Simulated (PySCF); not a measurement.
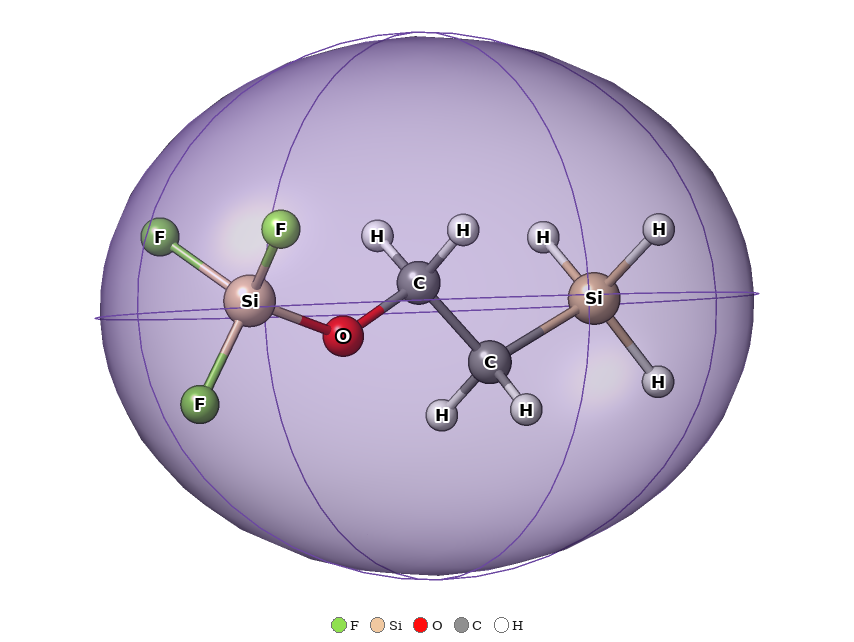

The ellipsoid shows the static dipole polarisability: its half-axes are proportional to the principal values. The computed structure is the end point of a GFN2-xTB optimisation. No frequency run is at hand to confirm it as a minimum. Level of theory: PBE0/def2-SVPD (PySCF 2.14.0).

> Give the principal values, the mean and the anisotropy.

Principal values 66.7, 69.6, 93.5 bohr³; mean 76.6 bohr³ (11.35 Å³); anisotropy 25.5 bohr³, so the longest axis is 1.40 times the shortest.

The geometry is semi-empirical. Around Si such bond lengths and angles can be off by a tenth of an ångström or more and by several degrees, and values that hang on the shape move with them.

A run of the TDDFT PBE0/def2-SVPD calculation behind this (15 atoms in its input) took 56 s of wall time on one thread of Intel Xeon Platinum 8259CL, with a peak memory of 0.93 GiB. The host was shared with other jobs.
